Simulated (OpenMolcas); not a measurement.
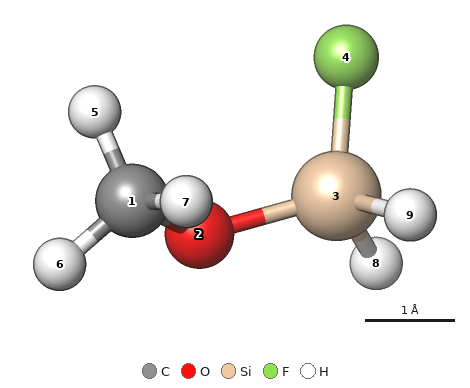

The structure as given in the input (ball-and-stick view, seen at a tilt; atoms are numbered from 1 in the order of the input). Bond lengths as drawn: C–H 1.09 to 1.10 Å, C–O 1.41 Å, F–Si 1.60 Å, H–Si 1.47 to 1.48 Å and O–Si 1.62 Å.

**Excited-state calculation, with input and output: CH₅FOSi (part 1 of 2)**

The run: excited-state calculation of CH₅FOSi, SMILES CO[SiH2]F. Method and program: CASPT2/ANO-L-VDZP (OpenMolcas 26.06).

Some settings of this run were made unusual or wrong on purpose. The geometry comes from this level: PBE0-D4/def2-TZVP.

Input
```
>>> EXPORT MOLCAS_PRINT=2
&GATEWAY
COORD=input.xyz
BASIS=ANO-L-VDZP
GROUP=NoSym
RICD
&SEWARD
&RASSCF
FILEORB=$CurrDir/step2.RasOrb
SPIN=1
NACTEL=6 0 0
INACTIVE=18
RAS2=6
CIROOT=2 2 1
ORBLISTING=Nothing
&CASPT2
MULTISTATE=all
IPEA=3
```

File input.xyz
```
9

C     -0.280200     1.150700    -0.688400
O     -0.743600    -0.064200    -0.138000
Si     0.168900    -1.127700     0.679900
F      1.202000    -1.865200    -0.290100
H      0.189600     0.979000    -1.660800
H     -1.135900     1.813600    -0.823000
H      0.443400     1.643500    -0.029000
H     -0.748200    -2.141700     1.231900
H      0.992400    -0.434200     1.700300
```

Hardware: 1 thread of Intel Xeon (Granite Rapids), 64 GiB of memory available, shared host.

Launch command:
```bash
export MOLCAS_MEM=1860
pymolcas step14.inp > step14.log
```

Output
```
--- Start Module: gateway ---

                                              &GATEWAY

                       available to each process: 1.9 GB of memory, 1 thread

++    Symmetry information:
      ---------------------

                    Character Table for C1

                             E
                    a        1  x, y, xy, Rz, z, xz, Ry, yz, Rx, I
--

++    Basis set information:
      ----------------------

      Basis set label: C.ANO-L...3S2P1D.

      Electronic valence basis set:
      ------------------
      Associated Effective Charge   6.000000 au
      Associated Actual Charge      6.000000 au
      Nuclear Model: Point charge

      Shell  nPrim  nBasis  Cartesian Spherical Contaminant
         s      14       3        X
         p       9       2        X
         d       4       1                 X

      Basis set label: O.ANO-L...3S2P1D.

      Electronic valence basis set:
      ------------------
      Associated Effective Charge   8.000000 au
      Associated Actual Charge      8.000000 au
      Nuclear Model: Point charge

      Shell  nPrim  nBasis  Cartesian Spherical Contaminant
         s      14       3        X
         p       9       2        X
         d       4       1                 X

      Basis set label: SI.ANO-L...4S3P1D.

      Electronic valence basis set:
      ------------------
      Associated Effective Charge  14.000000 au
      Associated Actual Charge     14.000000 au
      Nuclear Model: Point charge

      Shell  nPrim  nBasis  Cartesian Spherical Contaminant
         s      17       4        X
         p      12       3        X
         d       5       1                 X

      Basis set label: F.ANO-L...3S2P1D.

      Electronic valence basis set:
      ------------------
      Associated Effective Charge   9.000000 au
      Associated Actual Charge      9.000000 au
      Nuclear Model: Point charge

      Shell  nPrim  nBasis  Cartesian Spherical Contaminant
         s      14       3        X
         p       9       2        X
         d       4       1                 X

      Basis set label: H.ANO-L...2S1P.

      Electronic valence basis set:
      ------------------
      Associated Effective Charge   1.000000 au
      Associated Actual Charge      1.000000 au
      Nuclear Model: Point charge

      Shell  nPrim  nBasis  Cartesian Spherical Contaminant
         s       8       2        X
         p       4       1        X
--

++    Molecular structure info:
      -------------------------

                    ************************************************
                    **** Cartesian Coordinates / bohr, angstrom ****
                    ************************************************

     Center  Label                x              y              z                     x              y              z
        1      C1              -0.529501       2.174508      -1.300887             -0.280200       1.150700      -0.688400
        2      O2              -1.405200      -0.121320      -0.260782             -0.743600      -0.064200      -0.138000
        3      SI3              0.319175      -2.131044       1.284825              0.168900      -1.127700       0.679900
        4      F4               2.271451      -3.524717      -0.548210              1.202000      -1.865200      -0.290100
        5      H5               0.358292       1.850042      -3.138457              0.189600       0.979000      -1.660800
        6      H6              -2.146540       3.427207      -1.555245             -1.135900       1.813600      -0.823000
        7      H7               0.837905       3.105765      -0.054802              0.443400       1.643500      -0.029000
        8      H8              -1.413893      -4.047226       2.327954             -0.748200      -2.141700       1.231900
        9      H9               1.875364      -0.820519       3.213101              0.992400      -0.434200       1.700300

                    ***************************************
                    *    InterNuclear Distances / bohr    *
                    ***************************************

               1 C1            2 O2            3 SI3           4 F4            5 H5            6 H6
    1 C1       0.000000
    2 O2       2.668238        0.000000
    3 SI3      5.093519        3.066164        0.000000
    4 F4       6.394765        5.018315        3.018894        0.000000
    5 H5       2.066426        3.908604        5.951134        6.265588        0.000000
    6 H6       2.061254        3.849320        6.711177        8.298314        3.356813        0.000000
    7 H7       2.071175        3.935483        5.430272        6.801603        3.363896        3.355825
    8 H8       7.256763        4.702592        2.786287        4.703944        8.234079        8.454771
    9 H9       5.927028        4.828959        2.803115        4.649412        7.055189        7.546921

               7 H7            8 H8            9 H9
    7 H7       0.000000
    8 H8       7.868507        0.000000
    9 H9       5.212602        4.691944        0.000000

                    *******************************************
                    *    InterNuclear Distances / angstrom    *
                    *******************************************

               1 C1            2 O2            3 SI3           4 F4            5 H5            6 H6
    1 C1       0.000000
    2 O2       1.411971        0.000000
    3 SI3      2.695374        1.622544        0.000000
    4 F4       3.383964        2.655578        1.597530        0.000000
    5 H5       1.093506        2.068344        3.149205        3.315606        0.000000
    6 H6       1.090769        2.036973        3.551402        4.391279        1.776349        0.000000
    7 H7       1.096019        2.082568        2.873576        3.599253        1.780097        1.775826
    8 H8       3.840114        2.488504        1.474440        2.489220        4.357287        4.474072
    9 H9       3.136448        2.555375        1.483344        2.460363        3.733445        3.993659

               7 H7            8 H8            9 H9
    7 H7       0.000000
    8 H8       4.163835        0.000000
    9 H9       2.758390        2.482870        0.000000

                    **************************************
                    *    Valence Bond Angles / degree    *
                    **************************************
                          Atom centers                 Phi
                      2 O2       1 C1       5 H5       110.64
                      2 O2       1 C1       6 H6       108.27
                      2 O2       1 C1       7 H7       111.66
                      5 H5       1 C1       6 H6       108.83
                      5 H5       1 C1       7 H7       108.78
                      6 H6       1 C1       7 H7       108.60
                      8 H8       3 SI3      9 H9       114.16
--

            Nuclear Potential Energy            182.27197451 au

--- Stop Module: gateway /rc=_RC_ALL_IS_WELL_ ---

--- Start Module: seward ---

                                              &SEWARD

                       available to each process: 1.9 GB of memory, 1 thread

               SEWARD will generate:
                  Multipole Moment integrals up to order  2
                  Kinetic Energy integrals
                  Nuclear Attraction integrals (point charge)
                  One-Electron Hamiltonian integrals
                  Velocity integrals
                  Orbital angular momentum around (  0.2845  -1.2360   0.0818 )
                  Velocity quadrupole around (  0.2845  -1.2360   0.0818 )
                  RI decomposed two-electron repulsion integrals stored Cholesky style
                   - acCD auxiliary basis
                   - CD Threshold:   1.00E-04

                   Integrals are discarded if absolute value <: 1.00E-14
                   Integral cutoff threshold is set to       <: 1.00E-16

            Nuclear Potential Energy            182.27197451 au

      Basis set specifications :
      Symmetry species         a
      Basis functions           85

--- Stop Module: seward /rc=_RC_ALL_IS_WELL_ ---
--- Module seward spent 1 second ---

--- Start Module: rasscf ---

                                              &RASSCF

                       available to each process: 1.9 GB of memory, 1 thread

      Header of the ONEINT file:
      --------------------------

      OrdInt status: non-squared

      Cartesian coordinates in angstrom:
      -----------------------------------------------------
      No.  Label        X            Y            Z
      -----------------------------------------------------
       1   C1        -0.28020000   1.15070000  -0.68840000
       2   O2        -0.74360000  -0.06420000  -0.13800000
       3   SI3        0.16890000  -1.12770000   0.67990000
       4   F4         1.20200000  -1.86520000  -0.29010000
       5   H5         0.18960000   0.97900000  -1.66080000
       6   H6        -1.13590000   1.81360000  -0.82300000
       7   H7         0.44340000   1.64350000  -0.02900000
       8   H8        -0.74820000  -2.14170000   1.23190000
       9   H9         0.99240000  -0.43420000   1.70030000
      -----------------------------------------------------
      Nuclear repulsion energy =  182.27197451

++    Wave function specifications:
      -----------------------------

      Number of closed shell electrons          36
      Number of electrons in active shells       6
      Max number of holes in RAS1 space          0
      Max nr of electrons in RAS3 space          0
      Number of inactive orbitals               18
      Number of active orbitals                  6
      Number of secondary orbitals              61
      Spin quantum number                      0.0
      State symmetry                             1
--

++    Orbital specifications:
      -----------------------

      Symmetry species                           1
                                                 a
      Frozen orbitals                            0
      Inactive orbitals                         18
      Active orbitals                            6
      RAS1 orbitals                              0
      RAS2 orbitals                              6
      RAS3 orbitals                              0
      Secondary orbitals                        61
      Deleted orbitals                           0
      Number of basis functions                 85
--

++    CI expansion specifications:
      ----------------------------

      Number of CSFs                           175
      Number of spin combinations              210
      Number of determinants                   400
      Number of root(s) required                 2
      Root chosen for geometry opt.              2
      CI roots used                              1     2
      weights                                0.500 0.500
      highest root included in the CI            2
      max. size of the explicit Hamiltonian    175
--

++    Optimization specifications:
      ----------------------------

      RASSCF algorithm: LK RI/DF
      Maximum number of macro iterations       200
      Maximum number of SX iterations          100
      Threshold for RASSCF energy            1.000E-08
      Threshold for max MO rotation          1.000E-01
      Threshold for max BLB element          1.000E-04
      Level shift parameter                  5.000E-01
      Make Quasi-Newton update
--

      The MO-coefficients are taken from the file:
      step2.RasOrb
      Title: RASSCF average (pseudo-natural) orbitals

      Total molecular charge    0.00

      ************************************************************************************************************************
      *                                            Wave function control section                                             *
      ************************************************************************************************************************

                                         RASSCF iterations: Energy and convergence statistics
                                         ----------------------------------------------------

          iter iter root      energy       change     param      element    value   shift minimum  type update hh:mm:ss
 Nr of preliminary CI iterations:   1
        1   1    4    0  -504.06642757    0.00E+00   3.00E-05   19  31 1 -6.57E-06   0.19   0.00    SX    NO    0:00:00
        2   1    4    0  -504.06642757   -2.69E-09   2.13E-05   23  27 1  5.42E-06   0.19   0.00    SX    NO    0:00:00
        3   1    4    0  -504.06642757   -1.49E-09  -1.90E-05   23  27 1  5.17E-06   0.19   0.00    SX    NO    0:00:00
        4   1    4    0  -504.06642758   -1.03E-09  -1.81E-05   23  27 1  4.91E-06   0.19   0.00    SX    NO    0:00:00
      Convergence after  4 iterations
        5   1    4    0  -504.06642758   -7.84E-10  -1.81E-05   23  27 1  4.64E-06   0.19   0.00    SX    NO    0:00:00

      ************************************************************************************************************************
                                                      Wave function printout:
                       occupation of active orbitals, and spin coupling of open shells (u,d: Spin up or down)
      ************************************************************************************************************************

      Note: transformation to natural orbitals
      has been made, which may change the order of the CSFs.

      printout of CI-coefficients larger than  0.05 for root  1
      energy=    -504.224324
      conf/sym  111111     Coeff  Weight
             1  222000  -0.98541 0.97103
             7  2u200d  -0.07326 0.00537
             8  u22d00  -0.05133 0.00264
            34  202002   0.06386 0.00408
            38  ud2u0d   0.05143 0.00265
            41  022200   0.08706 0.00758
            54  uu2d0d  -0.05220 0.00272

      printout of CI-coefficients larger than  0.05 for root  2
      energy=    -503.908532
      conf/sym  111111     Coeff  Weight
             6  2u20d0   0.98174 0.96382
            21  2ud0ud  -0.06503 0.00423
            33  2020ud  -0.09118 0.00831
            36  ud2ud0  -0.05343 0.00286
            50  u2udd0   0.06450 0.00416
           112  0u22d0   0.08303 0.00689

      Natural orbitals and occupation numbers for root  1
      sym 1:   1.976334   1.980020   1.999778   0.024010   0.000114   0.019745

      Natural orbitals and occupation numbers for root  2
      sym 1:   1.973525   0.985387   1.984846   0.026632   1.019246   0.010364

      ************************************************************************************************************************
      *                                                    Final results                                                     *
      ************************************************************************************************************************

++    Final optimization conditions:
      ------------------------------

      Average CI energy                            -504.06642758
      RASSCF energy for state  2                   -503.90853164
      Super-CI energy                                -0.00000000
      RASSCF energy change                           -0.00000000
      Max change in MO coefficients               2.393E-05
      Max non-diagonal density matrix element    -1.805E-05
      Maximum BLB matrix element                  4.645E-06
      (orbital pair  23,  27 in symmetry   1)
      Norm of electronic gradient            1.364E-01
--

      Final state energy(ies):
      ------------------------

::    RASSCF root number  1 Total energy:   -504.22432352
::    RASSCF root number  2 Total energy:   -503.90853164
      Von Neumann Entropy (Root   1) =  0.17464

      Mulliken population analysis for root number:  1
      -----------------------------------------------

++    Molecular charges:
      ------------------
```

The OpenMolcas run behind this (9 atoms in its input) took 6.6 s on one thread of Intel Xeon 6975P-C (Granite Rapids). The machine was shared, so the time is rough.
